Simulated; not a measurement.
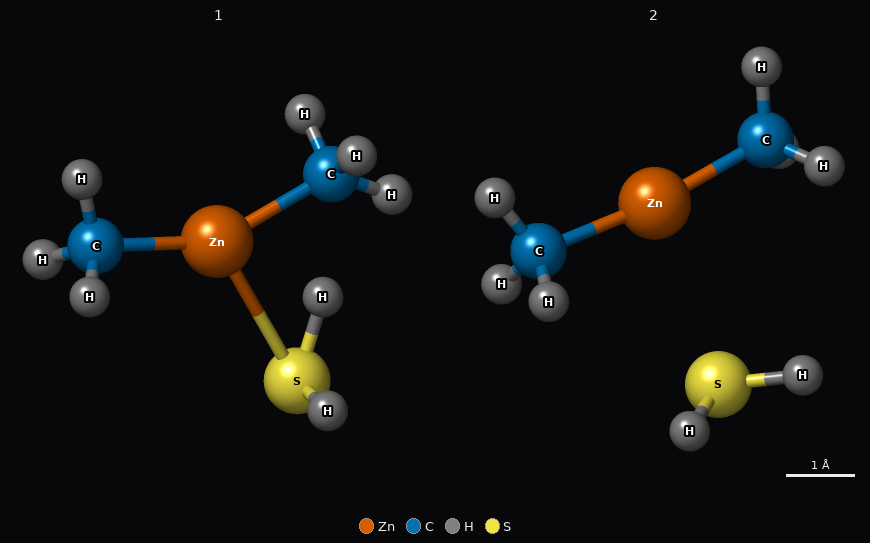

Two geometries of C2H8SZn (started from a transition state, displaced along its imaginary mode), drawn at one scale. One is the start of a relaxation, the other its converged end. Style: ball-and-stick. Shown at a tilt.

Theory: RKS PBE0-D4/def2-TZVP. (force threshold 0.005 eV/Å; at most 200 steps)

### Which of the two is the end point?

Structure 2 is the relaxed one. An H atom moves most after the best rigid fit: 1.41 Å. By element the largest moves are H 1.41 Å, Zn 0.57 Å, C 0.51 Å, S 0.31 Å. Near-neighbour distances that change, for instance: H–Zn 2.018 → 3.391 Å, S–Zn 2.667 → 3.023 Å, C–Zn 1.996 → 1.953 Å, H–S 1.312 → 1.342 Å. Bond angles that change, for instance: C–Zn–C 150.6° → 172.2°, Zn–C–H 130.9° → 110.8°, Zn–C–H 101.5° → 112.1°. Over 30 accepted moves (32 points after the start) the energy falls by 14.7 kcal/mol. Largest force component: 1.8 eV/Å at the start, 0.0039 eV/Å at the end. The line search rejected the trial steps at points 7, 10 of the run, counted from 0. The forces were under the threshold at step 25 (counted from 0), but the run went on from there. The run took 68 s on 8 threads of Arm Neoverse V2, on a shared host.
